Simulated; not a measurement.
## Geometry relaxation, with input and output: Al$_{3}$N$_{4}$ (part 1 of 2)

The run: geometry relaxation of Al$_{3}$N$_{4}$ (Immm, 7 atoms in the cell). Method and program: DFT PBE, scalar-relativistic, plane waves, PAW, no spin polarisation.

The structure was made by swapping elements on the sites of another compound; it need not be a known phase. It belongs to a series of runs on one base structure; here: V3B4 type (Immm, No. 71). Figures and captions count atoms from 1; the log counts them from 0 in places.

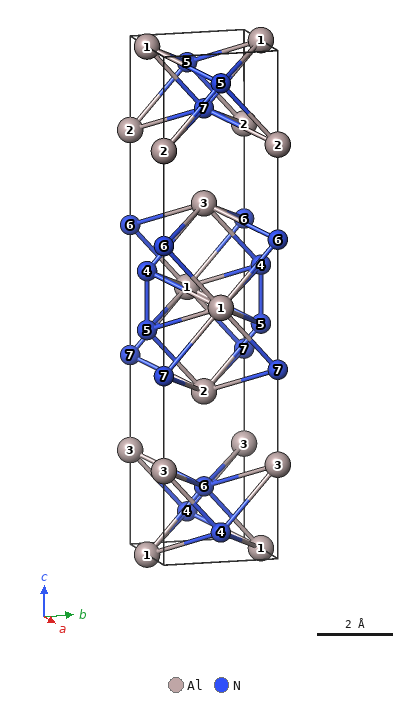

Figure 1. The input geometry (ball-and-stick view of the cell 2 times as large as that of the calculation, set on its symmetry axes, seen slightly off an axis; atoms are numbered from 1 in the order of the input).

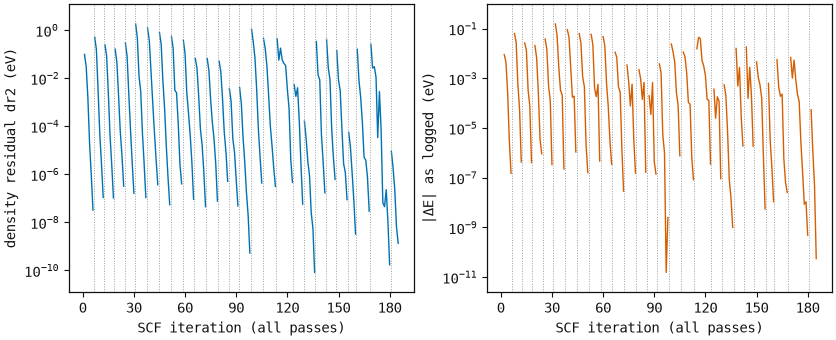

Figure 2. Convergence of the self-consistent field: density residual dr2 and size of the energy change against the SCF iteration. The dotted lines part the SCF passes of the relaxation: geometry steps, rejected trials and re-solves on a re-selected basis. The 27 passes take 5 to 12 iterations each, 185 in all.

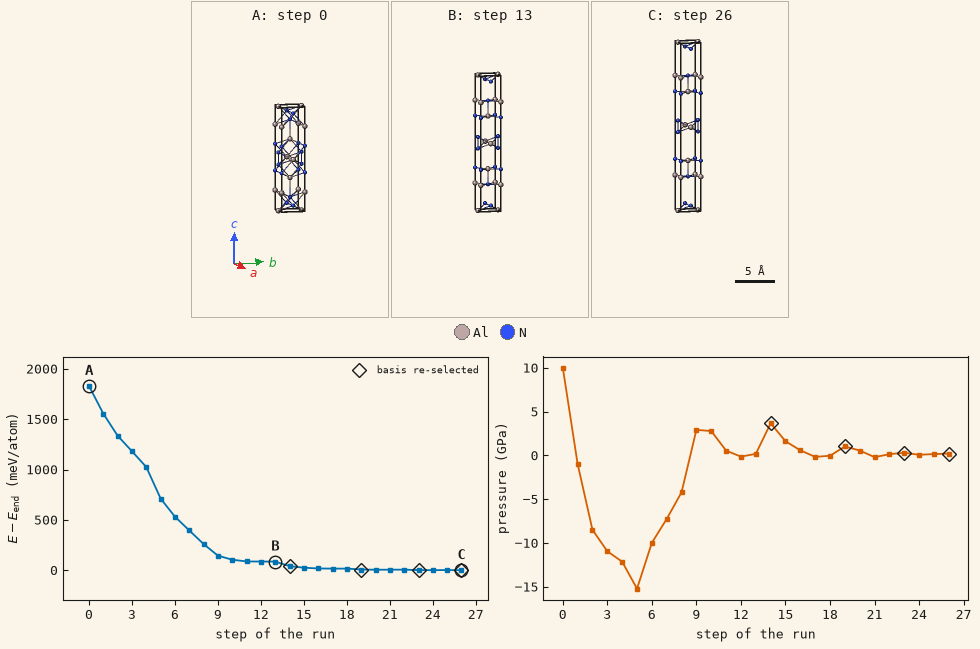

Figure 3. Frames of the relaxation (ball-and-stick view of the cell 2 times as large as that of the calculation, set on its symmetry axes, seen slightly off an axis) above the curves, on which the letters mark them (the first geometry is step 0 here and step 1 in the log).

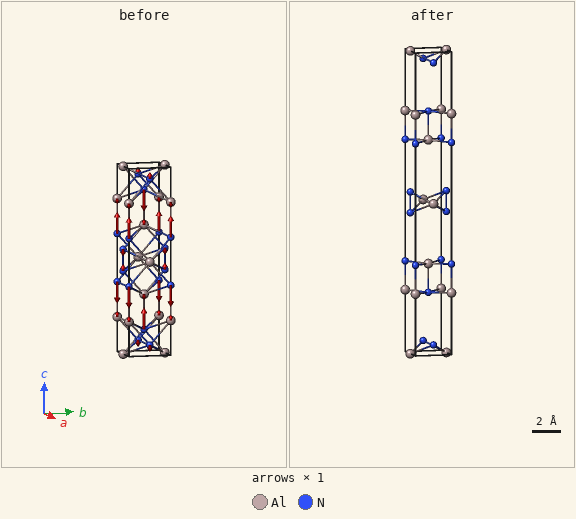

Figure 4. Before (left) and after (right) the relaxation, at one scale (ball-and-stick view of the cell 2 times as large as that of the calculation, set on its symmetry axes, seen slightly off an axis). The red arrows give the displacements (without the part carried along by the change of the cell), at true length. The largest moves relative to the cell, 1.62 Å, are those of N6 and N7. Largest moves by element: N 1.62 Å, Al 0.43 Å. The drawn cell changes as follows: a 3.133 → 2.737 Å (−12.7 %), b 3.179 → 2.736 Å (−14.0 %), c 13.830 → 22.303 Å (+61.3 %); the volume changes by +21.2 %. Among the contacts that change: Al1–N6 2.379 → 4.680 Å, Al2–N5 2.369 → 4.027 Å, Al2–N6 2.586 → 2.121 Å, Al2–N7 2.367 → 1.936 Å. Among the angles that change: N6–Al3–N6 141.1° → 175.3°, Al3–N6–Al3 141.1° → 175.3°, Al2–N6–Al3 70.5° → 87.6°. The space group stays Immm (No. 71). After 22 geometry steps the energy has fallen by 1828 meV per atom. The largest force component goes from 3.1 to 0.028 eV/Å. Pressure: 10.03 GPa at the start and 0.20 GPa at the end. The basis was re-selected 3 times at an unchanged geometry, which shifts the energy a little without any move. The energy change given includes the shifts at the re-selections in mid-walk, which come without any move. A last SCF at the same geometry on a re-selected plane-wave basis shifts the energy by −1.7 meV per atom. (Atoms are counted from 1 in the order of the input.)

The input that produced these results follows, with the program's output.

### The input
```yaml
crystal:
  lattice:
    - [-1.5666189218, 1.5897037284, 6.9149488913]
    - [1.5666189218, -1.5897037284, 6.9149488913]
    - [1.5666189218, 1.5897037284, -6.9149488913]
  atoms:
    - { symbol: Al, position: [0.0, 0.5, 0.5] }
    - { symbol: Al, position: [0.815, 0.815, 0.0] }
    - { symbol: Al, position: [0.185, 0.185, 0.0] }
    - { symbol: "N", position: [0.558, 0.058, 0.5] }
    - { symbol: "N", position: [0.442, 0.942, 0.5] }
    - { symbol: "N", position: [0.628, 0.628, 0.0] }
    - { symbol: "N", position: [0.372, 0.372, 0.0] }
basis:
  ecutwfc: 420
kpoints:
  mp_grid: { grid: [8, 8, 8] }
hamiltonian:
  xc: pbe
scf:
  occupations: { method: gaussian, width: 0.1 }
  lower_state_search: "off"
output:
  forces: true
  stress: true
  eigenvalues: true
relax:
  adjacent_minimum: "off"
  f_tol: 0.04
  max_steps: 70
  cell: { stress_tol: 0.4 }
```

Launched with:
```bash
dft run input.yaml --threads 1 --pin off --max-ram 2560MiB --backend cpu --events-out ev --progress --plain --runs-dir out
```

### Output
```
basis.fft_grid_basis auto: the FFT boxes are laid along the combinations [[1, 0, 1], [0, 1, 1], [0, 0, 1]] of the cell's own vectors, 3.179, 3.133 and 7.266 Å long. The dense box has 24×24×50 points. Along the cell's own vectors, as sized, it would have 50×50×50, 4.34 times as many. Of the 8 symmetry operations that the crystal satisfies within crystal.symmetry.tolerance (time reversal apart; of a slab, those that keep its plane) the dense box along the cell's own vectors carries 8, and the one as laid loses 6 of those. basis.fft_grid_basis: typed keeps the cell's own vectors: state it where this run's energies or levels are differenced outside the engine with another run's, or held beside a run that keeps those vectors.
Engine: dft, aarch64-unknown-linux-gnu
Pseudopotentials: kind: paw
Pseudopotential: Al, paw, valence charge 3, recommended cutoff 420 eV (normal), Al.paw
Pseudopotential: N, paw, valence charge 5, recommended cutoff 420 eV (normal), N.paw
Functional definition: PBE
  parameter kappa = 0.804
  parameter beta = 0.06672455060314922
  exchange = pbe_x(kappa = kappa, mu = beta*pi^2/3)
  correlation = pbe_c(beta = beta)
Crystal: 7 atoms, lattice volume = 68.886 Å³
Basis set: ecut = 420 eV, 1347 PW (Γ), FFT grids on a1+a3, a2+a3, a3, exchange–correlation on 48×48×100 points (8 copies of the dense FFT grid, shifted against one another)
Bands: 22, of which v1, the nominal top of the filled ones, is band 15 counted from 1 (14 counted from 0)
Symmetry: 8 space group operations
Space group: Immm (ITA 71), of the structure as read, at distance tolerance 4.1e-5 Å
k-points: 95 of 512
Non-local potential: Al, projectors of the file, l = 0: 2, l = 1: 2, l = 2: 1
Non-local potential: N, projectors of the file, l = 0: 2, l = 1: 2, l = 2: 1
PAW form: soft (Blöchl's): semilocal exchange-correlation on the pseudo side does not see the compensation charge
PAW one-centre angular grid: Al, 110 points (default); XC on 64 Gauss nodes
PAW one-centre angular grid: N, 110 points (default); XC on 64 Gauss nodes
Initial density: superposition of atomic densities (neutral atoms: chi_scale 0, normalization atom), corrected by the library's trained network
Initial wavefunctions: pseudopotential atomic-orbital guess
Functional: x = pbe(κ = 0.804, μ = 0.2195149727645171), c = pbe(β = 0.06672455060314922)
SCF iter   1: F=—  HF=-3137.974163 eV  |F-HF|=—  |Δ(HF+E_count)|=         —  Δρ=1.08e-2  dr2=9.73e-2  ethr=1.77e-3  ⟨swp⟩=5.7  Hψ=10364  notcnv=0
preconditioner: auto → Kerker (q_TF=auto, 2.362 Å⁻¹)  [metal: Δε(μ)=0.018 eV  Ē_g=10.991 eV  σ=0.100 eV  W_gap=0.10  n_scr=12 (ndim 8)  ℏωp=24.1 eV  f_vac=0.000  D(μ)=3.35/eV (n_scr^D=34)]
SCF iter   2: F=—  HF=-3137.965031 eV  |F-HF|=—  |Δ(HF+E_count)|=   9.13e-3  Δρ=5.68e-3  dr2=3.17e-2  ethr=3.36e-4  ⟨swp⟩=1.0  Hψ=2850  notcnv=0  defer=1
SCF iter   3: F=—  HF=-3137.960408 eV  |F-HF|=—  |Δ(HF+E_count)|=   4.62e-3  Δρ=9.47e-4  dr2=1.54e-3  ethr=1.09e-4  ⟨swp⟩=1.1  Hψ=1968  notcnv=0  defer=1
SCF iter   4: F=—  HF=-3137.960131 eV  |F-HF|=—  |Δ(HF+E_count)|=   2.77e-4  Δρ=1.94e-4  dr2=1.86e-5  ethr=5.32e-6  ⟨swp⟩=2.3  Hψ=2594  notcnv=0  defer=1
SCF iter   5: F=—  HF=-3137.960134 eV  |F-HF|=—  |Δ(HF+E_count)|=   3.02e-6  Δρ=3.87e-5  dr2=8.95e-7  ethr=6.41e-8  ⟨swp⟩=2.4  Hψ=3178  notcnv=0  defer=1
SCF iter   6: F=-3137.960134 eV  HF=-3137.960134 eV  |F-HF|=1.50e-8  |Δ(HF+E_count)|=   1.52e-7  Δρ=6.57e-6  dr2=3.22e-8  ethr=3.45e-10  ⟨swp⟩=8.1  Hψ=10242  notcnv=0
SCF 1 converged in 6 iterations: F = -3137.960134 eV  dr2 = 3.22e-8
  greatest PAW one-centre occupation: 0.853 electrons in one spin orbital (limit 2), on the N atom at site 4 (counted from 0), in its partial waves of l = 0
relax step   1: F+E_penalty+E_count = -3137.96013353 eV  Δ(F+E_penalty+E_count) = +0.000e0 eV  max|allowed force component| = 3.127e0 eV/Å  Δτ_max = 0.0000 Å  P = +10.032 GPa  Ω = 68.886 Å³  (6 SCF iters, dr2 threshold 1.00e-7 eV, accepted)
Crystal: 7 atoms, lattice volume = 69.695 Å³
Basis set: ecut = 420 eV, 1371 PW (Γ), FFT grids on a1+a3, a2+a3, a3, exchange–correlation on 48×48×100 points (8 copies of the dense FFT grid, shifted against one another)
Initial density: handed on by an earlier stage of this run
Initial wavefunctions: those handed on with the density
iter 1 solved again at ethr=1.76e-3 eV; its pass at ethr=3.10e-3 eV (dr2=5.10e-1 eV) is discarded
SCF iter   1: F=—  HF=-3139.977583 eV  |F-HF|=—  |Δ(HF+E_count)|=         —  Δρ=1.96e-2  dr2=5.11e-1  ethr=1.76e-3  ⟨swp⟩=1.0  Hψ=12982  notcnv=0
preconditioner: auto → Kerker (q_TF=auto, 2.357 Å⁻¹)  [metal: Δε(μ)=0.022 eV  Ē_g=10.886 eV  σ=0.100 eV  W_gap=0.13  n_scr=16 (ndim 8)  ℏωp=24.0 eV  f_vac=0.000  D(μ)=1.85/eV (n_scr^D=12)]
SCF iter   2: F=—  HF=-3139.912743 eV  |F-HF|=—  |Δ(HF+E_count)|=   6.48e-2  Δρ=9.97e-3  dr2=1.54e-1  ethr=1.76e-3  ⟨swp⟩=1.0  Hψ=2090  notcnv=0
SCF iter   3: F=—  HF=-3139.884396 eV  |F-HF|=—  |Δ(HF+E_count)|=   2.83e-2  Δρ=1.76e-3  dr2=2.96e-3  ethr=5.32e-4  ⟨swp⟩=1.8  Hψ=2324  notcnv=0
SCF iter   4: F=—  HF=-3139.883818 eV  |F-HF|=—  |Δ(HF+E_count)|=   5.78e-4  Δρ=2.91e-4  dr2=4.53e-5  ethr=1.02e-5  ⟨swp⟩=2.7  Hψ=3589  notcnv=0  defer=5
SCF iter   5: F=—  HF=-3139.883761 eV  |F-HF|=—  |Δ(HF+E_count)|=   5.73e-5  Δρ=6.14e-5  dr2=2.55e-6  ethr=1.56e-7  ⟨swp⟩=1.9  Hψ=2951  notcnv=0  defer=5
SCF iter   6: F=-3139.883760 eV  HF=-3139.883760 eV  |F-HF|=4.63e-8  |Δ(HF+E_count)|=   4.32e-7  Δρ=1.08e-5  dr2=1.08e-7  ethr=2.41e-9  ⟨swp⟩=6.1  Hψ=8857  notcnv=0
SCF 2 converged in 6 iterations: F = -3139.883760 eV  dr2 = 1.08e-7
  greatest PAW one-centre occupation: 0.846 electrons in one spin orbital (limit 2), on the N atom at site 4 (counted from 0), in its partial waves of l = 0
relax step   2: F+E_penalty+E_count = -3139.88376041 eV  Δ(F+E_penalty+E_count) = -1.924e0 eV  max|allowed force component| = 4.212e0 eV/Å  Δτ_max = 0.0781 Å  P = -0.979 GPa  Ω = 69.695 Å³  energy of the carried Pulay correction = -2.667e-3 eV  (6 SCF iters, dr2 threshold 7.00e-7 eV, accepted)
[... from here on the SCF iterations and repeated set-up lines of each step are left out, up to the last step ...]
SCF 3 converged in 6 iterations: F = -3141.421428 eV  dr2 = 1.03e-7
relax step   3: F+E_penalty+E_count = -3141.42142781 eV  Δ(F+E_penalty+E_count) = -1.538e0 eV  max|allowed force component| = 3.816e0 eV/Å  Δτ_max = 0.0938 Å  P = -8.494 GPa  Ω = 69.794 Å³  energy of the carried Pulay correction = -2.991e-3 eV  (6 SCF iters, dr2 threshold 7.00e-7 eV, accepted)
SCF 4 converged in 6 iterations: F = -3142.498838 eV  dr2 = 3.20e-7
relax step   4: F+E_penalty+E_count = -3142.49883838 eV  Δ(F+E_penalty+E_count) = -1.077e0 eV  max|allowed force component| = 3.420e0 eV/Å  Δτ_max = 0.1436 Å  P = -10.939 GPa  Ω = 68.633 Å³  energy of the carried Pulay correction = +8.389e-4 eV  (6 SCF iters, dr2 threshold 7.00e-7 eV, accepted)
SCF 5 converged in 6 iterations: F = -3143.594210 eV  dr2 = 1.62e-7
relax step   5: F+E_penalty+E_count = -3143.59420989 eV  Δ(F+E_penalty+E_count) = -1.095e0 eV  max|allowed force component| = 3.148e0 eV/Å  Δτ_max = 0.1953 Å  P = -12.137 GPa  Ω = 67.902 Å³  energy of the carried Pulay correction = +3.281e-3 eV  (6 SCF iters, dr2 threshold 7.00e-7 eV, accepted)
SCF 6 converged in 7 iterations: F = -3145.786122 eV  dr2 = 1.07e-7
relax step   6: F+E_penalty+E_count = -3145.78612180 eV  Δ(F+E_penalty+E_count) = -2.192e0 eV  max|allowed force component| = 2.208e0 eV/Å  Δτ_max = 0.1909 Å  P = -15.211 GPa  Ω = 69.549 Å³  energy of the carried Pulay correction = -2.188e-3 eV  (7 SCF iters, dr2 threshold 7.00e-7 eV, accepted)
SCF 7 converged in 7 iterations: F = -3147.044472 eV  dr2 = 3.67e-7
relax step   7: F+E_penalty+E_count = -3147.04447232 eV  Δ(F+E_penalty+E_count) = -1.258e0 eV  max|allowed force component| = 1.236e0 eV/Å  Δτ_max = 0.1302 Å  P = -9.972 GPa  Ω = 68.365 Å³  energy of the carried Pulay correction = +1.731e-3 eV  (7 SCF iters, dr2 threshold 7.00e-7 eV, accepted)
SCF 8 converged in 7 iterations: F = -3148.001487 eV  dr2 = 5.43e-8
relax step   8: F+E_penalty+E_count = -3148.00148723 eV  Δ(F+E_penalty+E_count) = -9.570e-1 eV  max|allowed force component| = 2.021e0 eV/Å  Δτ_max = 0.0195 Å  P = -7.252 GPa  Ω = 66.645 Å³  energy of the carried Pulay correction = +7.545e-3 eV  (7 SCF iters, dr2 threshold 7.00e-7 eV, accepted)
SCF 9 converged in 7 iterations: F = -3148.945670 eV  dr2 = 3.98e-7
relax step   9: F+E_penalty+E_count = -3148.94566965 eV  Δ(F+E_penalty+E_count) = -9.442e-1 eV  max|allowed force component| = 2.195e0 eV/Å  Δτ_max = 0.0241 Å  P = -4.207 GPa  Ω = 65.205 Å³  energy of the carried Pulay correction = +1.253e-2 eV  (7 SCF iters, dr2 threshold 7.00e-7 eV, accepted)
SCF 10 converged in 7 iterations: F = -3149.754927 eV  dr2 = 9.10e-8
relax step  10: F+E_penalty+E_count = -3149.75492678 eV  Δ(F+E_penalty+E_count) = -8.093e-1 eV  max|allowed force component| = 4.890e-1 eV/Å  Δτ_max = 0.0446 Å  P = +2.921 GPa  Ω = 63.068 Å³  energy of the carried Pulay correction = +2.012e-2 eV  (7 SCF iters, dr2 threshold 7.00e-7 eV, accepted)
SCF 11 converged in 7 iterations: F = -3150.036026 eV  dr2 = 4.49e-8
relax step  11: F+E_penalty+E_count = -3150.03602627 eV  Δ(F+E_penalty+E_count) = -2.811e-1 eV  max|allowed force component| = 2.580e-1 eV/Å  Δτ_max = 0.0394 Å  P = +2.782 GPa  Ω = 64.388 Å³  energy of the carried Pulay correction = +1.540e-2 eV  (7 SCF iters, dr2 threshold 7.00e-7 eV, accepted)
SCF 12 converged in 7 iterations: F = -3150.156946 eV  dr2 = 7.67e-8
relax step  12: F+E_penalty+E_count = -3150.15694552 eV  Δ(F+E_penalty+E_count) = -1.209e-1 eV  max|allowed force component| = 4.669e-2 eV/Å  Δτ_max = 0.0425 Å  P = +0.551 GPa  Ω = 66.767 Å³  energy of the carried Pulay correction = +7.130e-3 eV  (7 SCF iters, dr2 threshold 7.00e-7 eV, accepted)
SCF 13 converged in 6 iterations: F = -3150.162034 eV  dr2 = 5.08e-7
relax step  13: F+E_penalty+E_count = -3150.16203440 eV  Δ(F+E_penalty+E_count) = -5.089e-3 eV  max|allowed force component| = 1.743e-1 eV/Å  Δτ_max = 0.0217 Å  P = -0.138 GPa  Ω = 68.030 Å³  energy of the carried Pulay correction = +2.852e-3 eV  (6 SCF iters, dr2 threshold 7.00e-7 eV, accepted)
SCF 14 converged in 6 iterations: F = -3150.166342 eV  dr2 = 4.81e-8
relax step  14: F+E_penalty+E_count = -3150.16634238 eV  Δ(F+E_penalty+E_count) = -4.308e-3 eV  max|allowed force component| = 2.075e-2 eV/Å  Δτ_max = 0.0073 Å  P = +0.179 GPa  Ω = 67.562 Å³  energy of the carried Pulay correction = +4.429e-3 eV  (6 SCF iters, dr2 threshold 7.00e-7 eV, accepted)
SCF 15 converged in 7 iterations: F = -3150.481156 eV  dr2 = 5.25e-10
relax step  15: F+E_penalty+E_count = -3150.48115560 eV  Δ(F+E_penalty+E_count) = -3.148e-1 eV  max|allowed force component| = 1.696e-1 eV/Å  Δτ_max = 0.0000 Å  P = +3.671 GPa  Ω = 67.562 Å³  stress off target by 9.95e0 GPa  SCF on the basis re-selected at this cell (its energy is not comparable with the rows above)  (7 SCF iters)
SCF 16 converged in 7 iterations: F = -3150.590957 eV  dr2 = 4.34e-7
relax step  16: F+E_penalty+E_count = -3150.59095748 eV  Δ(F+E_penalty+E_count) = -1.098e-1 eV  max|allowed force component| = 2.909e-1 eV/Å  Δτ_max = 0.0184 Å  P = +1.619 GPa  Ω = 69.948 Å³  energy of the carried Pulay correction = -7.763e-3 eV  (7 SCF iters, dr2 threshold 7.00e-7 eV, accepted)
SCF 17 converged in 8 iterations: F = -3150.644229 eV  dr2 = 3.09e-7
relax step  17: F+E_penalty+E_count = -3150.64422854 eV  Δ(F+E_penalty+E_count) = -5.327e-2 eV  max|allowed force component| = 2.186e-1 eV/Å  Δτ_max = 0.0245 Å  P = +0.580 GPa  Ω = 72.451 Å³  energy of the carried Pulay correction = -1.562e-2 eV  (8 SCF iters, dr2 threshold 7.00e-7 eV, accepted)
SCF 18 converged in 10 iterations: F = -3150.653519 eV  dr2 = 4.61e-7
relax step  18: F+E_penalty+E_count = -3150.65351915 eV  Δ(F+E_penalty+E_count) = -9.291e-3 eV  max|allowed force component| = 4.686e-2 eV/Å  Δτ_max = 0.0246 Å  P = -0.168 GPa  Ω = 75.022 Å³  energy of the carried Pulay correction = -2.339e-2 eV  (10 SCF iters, dr2 threshold 7.00e-7 eV, accepted)
SCF 19 converged in 6 iterations: F = -3150.654912 eV  dr2 = 5.72e-8
relax step  19: F+E_penalty+E_count = -3150.65491238 eV  Δ(F+E_penalty+E_count) = -1.393e-3 eV  max|allowed force component| = 2.216e-2 eV/Å  Δτ_max = 0.0059 Å  P = -0.035 GPa  Ω = 74.713 Å³  energy of the carried Pulay correction = -2.246e-2 eV  (6 SCF iters, dr2 threshold 5.13e-7 eV, accepted)
SCF 20 converged in 7 iterations: F = -3150.717822 eV  dr2 = 8.16e-11
relax step  20: F+E_penalty+E_count = -3150.71782161 eV  Δ(F+E_penalty+E_count) = -6.291e-2 eV  max|allowed force component| = 3.678e-2 eV/Å  Δτ_max = 0.0000 Å  P = +1.021 GPa  Ω = 74.713 Å³  stress off target by 2.12e0 GPa  SCF on the basis re-selected at this cell (its energy is not comparable with the rows above)  (7 SCF iters)
SCF 21 converged in 6 iterations: F = -3150.731671 eV  dr2 = 1.68e-7
```

Time and hardware: the PBE cell relaxation behind this (7 atoms in its input) took 4.3 min of wall time on one thread of Arm Neoverse V1, with a peak memory of 0.42 GiB. The host was shared, and the program was a development build.
